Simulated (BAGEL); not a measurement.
# [CuF4]− (SMILES [F][Cu-]([F])([F])[F]): HF/3-21G (density fitting with qzvpp-jkfit)

What is the vertical singlet–triplet gap of [CuF4]− at HF/3-21G (density fitting with qzvpp-jkfit)? 

The results are computed with BAGEL 1.2.2.

6 further runs of the same task are left out: 6 that didn't finish.

### Step 1. Starting point

[CuF4]−: 5 atoms, total charge -1, spin state singlet. As SMILES, `[F][Cu-]([F])([F])[F]`. The shape comes from GFN2-xTB, which is rough for such elements, and wasn't checked as a minimum.

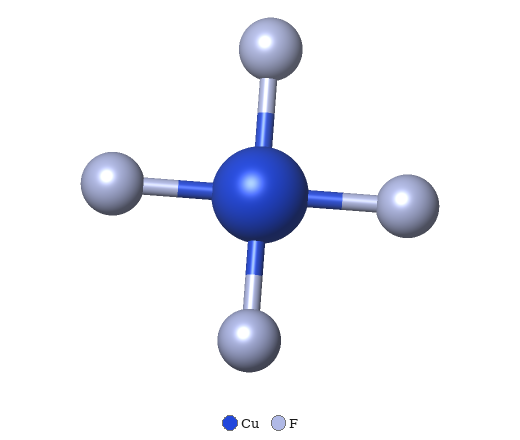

Viewed from a chosen angle; copper blue, fluorine light blue.

### Step 2. A single-point energy at HF/3-21G (density fitting with qzvpp-jkfit)

The input, calc.json:

```json
{ "bagel" : [

{
  "title" : "molecule",
  "basis" : "3-21g.json",
  "df_basis" : "qzvpp-jkfit",
  "angstrom" : true,
  "geometry" : [
    { "atom" : "Cu", "xyz" : [      -0.000070,       0.000020,       0.000110 ] },
    { "atom" : "F", "xyz" : [       1.709960,      -0.024440,       0.004380 ] },
    { "atom" : "F", "xyz" : [       0.024480,       1.709950,       0.007330 ] },
    { "atom" : "F", "xyz" : [      -1.709960,       0.024470,      -0.004370 ] },
    { "atom" : "F", "xyz" : [      -0.024400,      -1.710000,      -0.007450 ] }
  ]
},

{ "title" : "hf", "charge" : -1 },

{ "title" : "print", "file" : "orbitals.molden", "orbitals" : true }

]}
```

The basis set 3-21G is read from a file made from the Basis Set Exchange's data (not shown).

On the command line:

```console
$ BAGEL_NUM_THREADS=1 BAGEL calc.json > calc.out
```

The program printed:

```text
* using 1 threads per process

  ===============================================================
  ===============================================================

  *** Geometry ***

  { "atom" : "Cu", "xyz" : [     -0.000132,      0.000038,      0.000208 ] },
  { "atom" : "F", "xyz" : [      3.231356,     -0.046185,      0.008277 ] },
  { "atom" : "F", "xyz" : [      0.046260,      3.231337,      0.013852 ] },
  { "atom" : "F", "xyz" : [     -3.231356,      0.046242,     -0.008258 ] },
  { "atom" : "F", "xyz" : [     -0.046109,     -3.231432,     -0.014078 ] },

  Number of auxiliary basis functions:      572

  Since a DF basis is specified, we compute 2- and 3-index integrals:
    o Being stored without compression. Storage requirement is 0.018 GB

  Number of basis functions:       63
  Number of electrons      :       65

    * METHOD: MOLECULE                             0.25

  *** RHF ***

  === Nuclear Repulsion ===
   419.0035735180

      * DIIS with orbital gradients will be used.

  === RHF iteration (3-21g.json) ===
      0      -2026.29689766          0.02798267           0.08
      1      -2026.51302043          0.01352017           0.07
      2      -2026.56344803          0.00272668           0.07
      3      -2026.56653851          0.00159033           0.07
      4      -2026.56730836          0.00018604           0.07
      5      -2026.56734420          0.00004714           0.07
      6      -2026.56734582          0.00000669           0.07
      7      -2026.56734586          0.00000122           0.07
      8      -2026.56734586          0.00000030           0.07
      9      -2026.56734586          0.00000009           0.07
     10      -2026.56734586          0.00000003           0.07
     11      -2026.56734586          0.00000001           0.07
    * SCF iteration converged.

    * Permanent dipole moment:
           (    0.000385,    -0.000157,    -0.000498) a.u.

    * METHOD: HF                                   1.04

    * METHOD: PRINT                                0.01

  ===============================================================
```

Wall time 1.4 s (1 thread of Arm Neoverse V1, shared host); peak memory 0.11 GiB.

### Step 3. The triplet at the same level

The input, job.json:

```json
{ "bagel" : [

{
  "title" : "molecule",
  "basis" : "3-21g.json",
  "df_basis" : "qzvpp-jkfit",
  "angstrom" : true,
  "geometry" : [
    { "atom" : "Cu", "xyz" : [      -0.000070,       0.000020,       0.000110 ] },
    { "atom" : "F", "xyz" : [       1.709960,      -0.024440,       0.004380 ] },
    { "atom" : "F", "xyz" : [       0.024480,       1.709950,       0.007330 ] },
    { "atom" : "F", "xyz" : [      -1.709960,       0.024470,      -0.004370 ] },
    { "atom" : "F", "xyz" : [      -0.024400,      -1.710000,      -0.007450 ] }
  ]
},

{ "title" : "uhf", "charge" : -1, "nopen" : 2 },

{ "title" : "print", "file" : "orbitals.molden", "orbitals" : true }

]}
```

The basis set 3-21G is read from a file made from the Basis Set Exchange's data (not shown).

On the command line:

```console
$ BAGEL_NUM_THREADS=1 BAGEL job.json > job.out
```

The program printed:

```text
* using 1 threads per process

  ===============================================================
  ===============================================================

  *** Geometry ***

  { "atom" : "Cu", "xyz" : [     -0.000132,      0.000038,      0.000208 ] },
  { "atom" : "F", "xyz" : [      3.231356,     -0.046185,      0.008277 ] },
  { "atom" : "F", "xyz" : [      0.046260,      3.231337,      0.013852 ] },
  { "atom" : "F", "xyz" : [     -3.231356,      0.046242,     -0.008258 ] },
  { "atom" : "F", "xyz" : [     -0.046109,     -3.231432,     -0.014078 ] },

  Number of auxiliary basis functions:      572

  Since a DF basis is specified, we compute 2- and 3-index integrals:
    o Being stored without compression. Storage requirement is 0.018 GB

  Number of basis functions:       63
  Number of electrons      :       65

    * METHOD: MOLECULE                             0.26

  *** Open-shell HF ***

  === Nuclear Repulsion ===
   419.0035735180

      * DIIS with orbital gradients will be used.

  === UHF iteration (3-21g.json) ===
      0      -2026.21495753          0.05703370           0.16
      1      -2026.45552051          0.02745009           0.15
      2      -2026.50743885          0.01607210           0.16
      3      -2026.52634239          0.00240621           0.16
      4      -2026.52845900          0.00164759           0.15
      5      -2026.52941930          0.00066944           0.15
      6      -2026.52953681          0.00025964           0.15
      7      -2026.52958191          0.00009326           0.15
      8      -2026.52958976          0.00001773           0.16
      9      -2026.52959037          0.00000659           0.16
     10      -2026.52959046          0.00000193           0.16
     11      -2026.52959049          0.00000067           0.16
     12      -2026.52959049          0.00000028           0.16
     13      -2026.52959049          0.00000011           0.15
     14      -2026.52959049          0.00000005           0.16
     15      -2026.52959049          0.00000003           0.15
     16      -2026.52959049          0.00000002           0.15
     17      -2026.52959049          0.00000002           0.15
     18      -2026.52959049          0.00000002           0.15
     19      -2026.52959049          0.00000002           0.15
     20      -2026.52959049          0.00000002           0.15
     21      -2026.52959049          0.00000001           0.15
    * SCF iteration converged.

    * S^2 (UHF) is 2.0120

    * Permanent dipole moment:
           (    0.000385,    -0.000156,    -0.000519) a.u.

    * METHOD: UHF                                  3.57

    * METHOD: PRINT                                0.01

  ===============================================================
```

Run time: 4.2 s. Hardware: 1 thread of Arm Neoverse V1, shared host; peak memory 0.11 GiB.

### Step 4. Results

At HF/3-21G (density fitting with qzvpp-jkfit):

```
                                                      quantity           value
                                         singlet: total energy  -2026.56735 Eh
                                          singlet: HOMO energy        -8.87 eV
                                          singlet: LUMO energy         6.80 eV
singlet: HOMO–LUMO gap (to an unbound level, set by the basis)        15.67 eV
                                         triplet: total energy  -2026.52959 Eh
                                                 triplet: ⟨S²⟩           2.012
              vertical energy of the triplet above the singlet        1.027 eV
```

In words: At this shape the triplet lies 1.03 eV (24 kcal/mol) above the singlet.
